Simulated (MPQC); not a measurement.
# doublet BH2Br+: a chain of runs

Aim: a single-point energy (doublet BH2Br+, ZAPT2/def2-SV(P)), then the energy (singlet BH2Br, MP2/def2-SVP), then the energy (doublet BH2Br+, ZAPT2/def2-SVP), then the energy (singlet BH2Br, MP2/def2-TZVP), then a single-point energy (doublet BH2Br+, ZAPT2/def2-TZVP), then a single-point energy (singlet BH2Br, MP2/def2-TZVPP), then a single-point energy (doublet BH2Br+, ZAPT2/def2-TZVPP) of BBrH2. 

The calculation is run with MPQC 2.3.1.

4 further runs of the same task are left out: 1 that didn't finish, 3 set aside as unsound or not needed.

### Step 1. The molecule

BH2Br+: 4 atoms, total charge +1, spin state doublet. As SMILES of the parent species, `[H]B([H])Br`. The shape is that of a GFN2-xTB optimisation. That shape belongs to the parent species and isn't relaxed for this state.

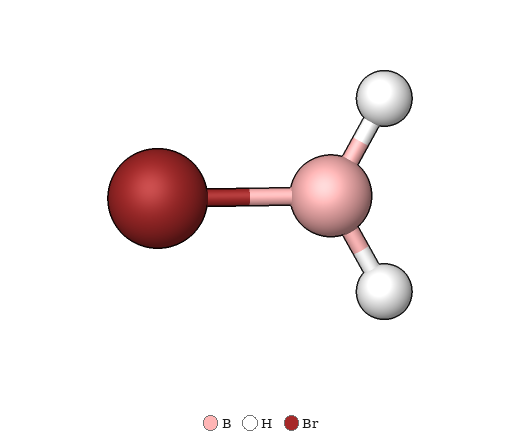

The structure, seen from a chosen angle (boron pink, hydrogen white, bromine red).

### Step 2. The energy at ZAPT2/def2-SV(P) (run 1)

mol.in

```
molecule<Molecule>: (
  symmetry = c1
  unit = angstrom
  { atoms geometry } = {
    B  [ 0.091040 0.150920 -0.000430 ]
    H  [ 1.259830 0.109070 0.015270 ]
    H  [ -0.490130 1.165750 -0.019120 ]
    Br [ -0.860740 -1.425740 0.004280 ]
  }
)
basis<GaussianBasisSet>: (
  name = "def2-SV(P)"
  molecule = $:molecule
  basisdir = "."
  puream = yes
)
mpqc: (
  checkpoint = no
  savestate = no
  restart = no
  do_energy = yes
  do_gradient = no
  optimize = no
  mole<MBPT2>: (
    molecule = $:molecule
    basis = $:basis
    memory = 1000000000
    method = zapt
    nfzc = 10
    reference<HSOSHF>: (
      molecule = $:molecule
      basis = $:basis
      total_charge = 1
      multiplicity = 2
      memory = 1000000000
      print_evals = yes
      maxiter = 70
      value_accuracy = 1e-08
      guess_wavefunction<HSOSHF>: (
        molecule = $:molecule
        total_charge = 1
        multiplicity = 2
        memory = 1000000000
        value_accuracy = 1e-3
        basis<GaussianBasisSet>: (
          name = "STO-3G"
          molecule = $:molecule
        )
      )
    )
  )
)
```

The basis set def2-SV(P) is read from a file made from the Basis Set Exchange's data (not shown).

On the command line:

```sh
mpqc -o mol.out mol.in
```

Output:

```text
MPQC: Massively Parallel Quantum Chemistry
[...]
      HSOSSCF::init: total charge = 1
[...]
   npass  rest  nbasis  nshell  nfuncmax  ndocc  nsocc  nvir  nfzc  nfzv
[...]
      iter     1 energy = -2569.6080461973 delta = 5.44966e-01
[...]
  LUMO is    22   A =  -0.165425
  total scf energy = -2597.5620389492
[...]
Value of the MolecularEnergy: -2597.8434227876
[...]
        symmetry = c1
[...]
```

It took 2.8 s on 1 thread of Arm Neoverse V1, shared host; peak memory 0.13 GiB.

### Step 3. Singlet neutral BH2Br: the energy at MP2/def2-SVP (run 2)

Changes to mol.in since step 2:

```diff
@@ -11,3 +11,3 @@
 basis<GaussianBasisSet>: (
-  name = "def2-SV(P)"
+  name = "def2-SVP"
   molecule = $:molecule
@@ -27,9 +27,8 @@
     memory = 1000000000
-    method = zapt
+    method = mp
     nfzc = 10
-    reference<HSOSHF>: (
+    reference<CLHF>: (
       molecule = $:molecule
       basis = $:basis
-      total_charge = 1
-      multiplicity = 2
+      total_charge = 0
       memory = 1000000000
@@ -38,6 +37,5 @@
       value_accuracy = 1e-08
-      guess_wavefunction<HSOSHF>: (
+      guess_wavefunction<CLHF>: (
         molecule = $:molecule
-        total_charge = 1
-        multiplicity = 2
+        total_charge = 0
         memory = 1000000000
```

The basis set def2-SVP is read from a file made from the Basis Set Exchange's data (not shown).

On the command line:

```sh
mpqc -o mol.out mol.in
```

Output:

```text
MPQC: Massively Parallel Quantum Chemistry
[...]
      CLSCF::init: total charge = 0
[...]
      nbasis = 25
[...]
      iter     1 energy = -2570.0113257451 delta = 5.54313e-01
[...]
  LUMO is    22   A =   0.068728
  total scf energy = -2597.9428116840
[...]
  MP2 correlation energy [au]:         -0.318027976834
  MP2 energy [au]:                   -2598.260839660809
Value of the MolecularEnergy: -2598.2608396608
[...]
        symmetry = c1
[...]
```

Wall time 3.6 s (1 thread of Arm Neoverse V1, shared host); peak memory 0.16 GiB.

Run 3 isn't shown in full; the table further down has it.

### Step 4. Singlet neutral BH2Br: the energy at MP2/def2-TZVP (run 4)

Changes to mol.in since step 3:

```diff
@@ -11,3 +11,3 @@
 basis<GaussianBasisSet>: (
-  name = "def2-SVP"
+  name = "def2-TZVP"
   molecule = $:molecule
```

The basis set def2-TZVP is read from a file made from the Basis Set Exchange's data (not shown).

On the command line:

```sh
mpqc -o mol.out mol.in
```

Output:

```text
MPQC: Massively Parallel Quantum Chemistry
[...]
      CLSCF::init: total charge = 0
[...]
      nbasis = 25
[...]
      iter     1 energy = -2570.0113257451 delta = 5.54313e-01
[...]
  LUMO is    22   A =   0.058275
  total scf energy = -2598.2864711815
[...]
  MP2 correlation energy [au]:         -0.376199351534
  MP2 energy [au]:                   -2598.662670533083
Value of the MolecularEnergy: -2598.6626705331
[...]
        symmetry = c1
[...]
```

It took 21 s on 1 thread of Arm Neoverse V1, shared host; peak memory 0.5 GiB.

Runs 5 to 6 aren't shown in full; the table further down has their settings and results.

### Step 5. The energy at ZAPT2/def2-TZVPP (run 7)

Changes to mol.in since step 4:

```diff
@@ -11,3 +11,3 @@
 basis<GaussianBasisSet>: (
-  name = "def2-TZVP"
+  name = "def2-TZVPP"
   molecule = $:molecule
@@ -27,8 +27,9 @@
     memory = 1000000000
-    method = mp
+    method = zapt
     nfzc = 10
-    reference<CLHF>: (
+    reference<HSOSHF>: (
       molecule = $:molecule
       basis = $:basis
-      total_charge = 0
+      total_charge = 1
+      multiplicity = 2
       memory = 1000000000
@@ -37,5 +38,6 @@
       value_accuracy = 1e-08
-      guess_wavefunction<CLHF>: (
+      guess_wavefunction<HSOSHF>: (
         molecule = $:molecule
-        total_charge = 0
+        total_charge = 1
+        multiplicity = 2
         memory = 1000000000
```

The basis set def2-TZVPP is read from a file made from the Basis Set Exchange's data (not shown).

On the command line:

```sh
mpqc -o mol.out mol.in
```

Output:

```text
MPQC: Massively Parallel Quantum Chemistry
[...]
      HSOSSCF::init: total charge = 1
[...]
   npass  rest  nbasis  nshell  nfuncmax  ndocc  nsocc  nvir  nfzc  nfzv
[...]
      iter     1 energy = -2569.6080461973 delta = 5.44966e-01
[...]
  LUMO is    22   A =  -0.164976
  total scf energy = -2597.9134233852
[...]
Value of the MolecularEnergy: -2598.2627023656
[...]
        symmetry = c1
[...]
```

Run time: 32 s. Hardware: 1 thread of Arm Neoverse V1, shared host; peak memory 0.5 GiB.

### Step 6. The series

| run | level | partner | energy (Eh) | correlation energy (mEh) | wall time |
| --- | --- | --- | --- | --- | --- |
| 1 | ZAPT2/def2-SV(P) | cation | -2597.843423 | -281.4 | 2.8 s |
| 2 | MP2/def2-SVP | base | -2598.260840 | -318.0 | 3.6 s |
| 3 | ZAPT2/def2-SVP | cation | -2597.861336 | -293.9 | 4.2 s |
| 4 | MP2/def2-TZVP | base | -2598.662671 | -376.2 | 21 s |
| 5 | ZAPT2/def2-TZVP | cation | -2598.257522 | -344.6 | 24 s |
| 6 | MP2/def2-TZVPP | base | -2598.668376 | -381.5 | 29 s |
| 7 | ZAPT2/def2-TZVPP | cation | -2598.262702 | -349.3 | 32 s |

### Step 7. What came out

| quantity | value |
| --- | --- |
| run 7, ZAPT2/def2-TZVPP: total energy | -2598.26270 Eh |
| run 7, ZAPT2/def2-TZVPP: correlation energy (10 core orbitals frozen) | -349.3 mEh |

All runs together took 1.9 min, the longest 32 s.
